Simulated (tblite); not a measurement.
**Energy and gradient calculation of CH10BNSi2**

System: CH10BNSi2, SMILES BC[SiH2]N[SiH3].
Method: GFN1-xTB, R-SCC (tblite 0.8.0).

The geometry comes from this level: GFN2-xTB.

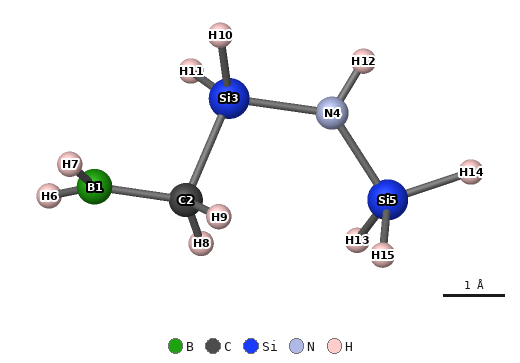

Fig. 1: The structure as given in the input (ball-and-stick view, seen at a tilt; atoms are numbered from 1 in the order of the input).

### Input file (job.py)
```python
# GFN1-xTB energy and gradient with ASE
import json
import numpy as np
from ase.io.zmatrix import parse_zmatrix
from tblite.ase import TBLite
from ase.units import kcal, mol as mol_
from ase.units import Debye

molecule = parse_zmatrix("""
B
C 1 1.539724
Si 2 1.909969 1 106.33925
N 3 1.733589 2 106.55947 1 179.97066
Si 4 1.736984 3 131.38635 2 23.75329
H 1 1.171235 2 120.5289 3 89.13014
H 1 1.171169 6 118.99333 2 177.12854
H 2 1.088454 1 114.70346 7 154.82217
H 2 1.088232 8 108.05109 1 129.10195
H 3 1.468907 4 106.91054 5 144.23806
H 3 1.472253 10 109.16979 4 -119.48712
H 4 1.00642 3 113.44265 10 -45.53061
H 5 1.466596 4 110.64817 12 -114.53581
H 5 1.463341 13 110.77204 4 -116.45494
H 5 1.465103 14 110.94523 13 122.01531
""")
start = molecule.get_positions()

molecule.calc = TBLite(method="GFN1-xTB", charge=0)
print(f"Potential energy: {molecule.get_potential_energy() / (kcal / mol_):.6f} kcal/mol")
print(f"Dipole: {np.linalg.norm(molecule.get_dipole_moment()) / Debye:.4f} D")
print("Charges:", np.round(molecule.get_charges(), 4))
print("Forces (eV/angstrom):")
for a, F in zip(molecule, molecule.get_forces()):
    print(f"{a.symbol:<2} {F[0]:11.6f} {F[1]:11.6f} {F[2]:11.6f}")
json.dump(dict(energy=molecule.get_potential_energy(), forces=molecule.get_forces().tolist(), dipole=molecule.get_dipole_moment().tolist(), charges=molecule.get_charges().tolist(),
               symbols=molecule.get_chemical_symbols(), start=start.tolist(), final=molecule.positions.tolist()), open("results.json", "w"))
```

Run on 1 thread of Arm Neoverse N1, 16 GiB of memory available, shared host.

Launched with:
```bash
python job.py
```

### The program's output
```
------------------------------------------------------------
  cycle        total energy    energy error   density error
------------------------------------------------------------
      1     -15.78694926480  -1.5961680E+01   5.2555208E-01
      2     -15.85853953516  -7.1590270E-02   2.8569433E-01
      3     -15.85989212859  -1.3525934E-03   6.8719156E-02
      4     -15.85993986615  -4.7737568E-05   8.1465194E-03
      5     -15.85998001187  -4.0145713E-05   1.2462074E-03
      6     -15.85998331279  -3.3009183E-06   4.2882420E-04
      7     -15.85998386593  -5.5314457E-07   7.7314008E-05
      8     -15.85998387064  -4.7105893E-09   2.1287325E-05
      9     -15.85998387073  -8.6046725E-11   2.7593746E-06
------------------------------------------------------------

 total:                                   0.012 sec
Potential energy: -9952.290135 kcal/mol
Dipole: 1.6577 D
Charges: [ 0.1873 -0.2024  0.3396 -0.4324  0.3127 -0.0927 -0.0925  0.0601  0.0594
 -0.0728 -0.0711  0.2311 -0.0741 -0.0789 -0.0732]
Forces (eV/angstrom):
B     0.543331   -0.197089   -0.017097
C    -0.401357    0.195836    0.027702
Si   -0.545581    0.627232    0.057792
N     0.136601   -0.136960   -0.114283
Si    0.325048   -0.268946   -0.103947
H    -0.238043    0.007645   -0.329905
H    -0.234330    0.006751    0.333542
H     0.048110   -0.177898   -0.283125
H     0.039948   -0.167235    0.267788
H     0.045300   -0.142221   -0.235651
H     0.105912   -0.154174    0.255862
H     0.179287    0.374679    0.120326
H     0.099428    0.024521    0.251914
H    -0.170542   -0.175301   -0.053264
H     0.066887    0.183159   -0.177654
```

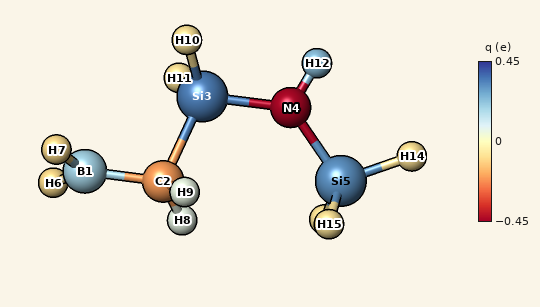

Fig. 2: Mulliken charges, as the colour of each atom (ball-and-stick view, seen on its broad side; atoms are numbered from 1 in the order of the input). By element: B +0.19, C −0.20, Si +0.31 to +0.34, N −0.43 and H −0.09 to +0.23 e.

### Key numbers

- outcome: converged
- total energy: −15.859984 hartree
- largest force: 0.833 eV/Å
- dipole moment: 1.66 D
- wall time: 0.86 s
- peak memory: 0.11 GiB
